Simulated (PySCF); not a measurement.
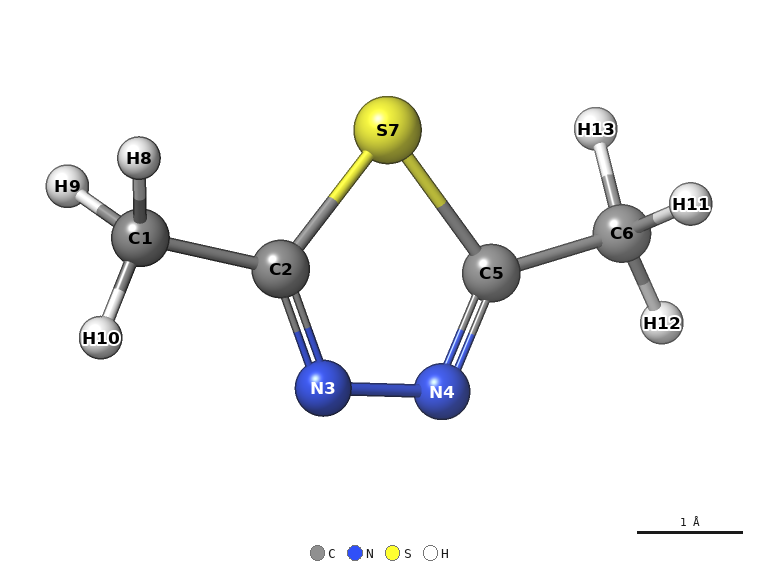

The atoms are numbered. Geometry: a distorted geometry made from a computed GFN2-xTB structure, not a minimum.

Give the bond lengths.

```json
{"bond": "C1–C2", "length (Å)": "1.517", "order": "single"}
{"bond": "C1–H8", "length (Å)": "1.145", "order": "single"}
{"bond": "C1–H9", "length (Å)": "1.096", "order": "single"}
{"bond": "C1–H10", "length (Å)": "1.056", "order": "single"}
{"bond": "C2–N3", "length (Å)": "1.264", "order": "aromatic"}
{"bond": "C2–S7", "length (Å)": "1.802", "order": "aromatic"}
{"bond": "N3–N4", "length (Å)": "1.330", "order": "aromatic"}
{"bond": "N4–C5", "length (Å)": "1.263", "order": "aromatic"}
{"bond": "C5–C6", "length (Å)": "1.522", "order": "single"}
{"bond": "C5–S7", "length (Å)": "1.824", "order": "aromatic"}
{"bond": "C6–H11", "length (Å)": "1.166", "order": "single"}
{"bond": "C6–H12", "length (Å)": "1.124", "order": "single"}
{"bond": "C6–H13", "length (Å)": "1.187", "order": "single"}
```

Time and hardware: the PBE0/pcSseg-1 NMR shielding run behind this (13 atoms in its input) took 37 s (wall time) on one thread of Arm Neoverse N1, with a peak memory of 0.72 GiB. The host was shared with other jobs, which can slow a run.
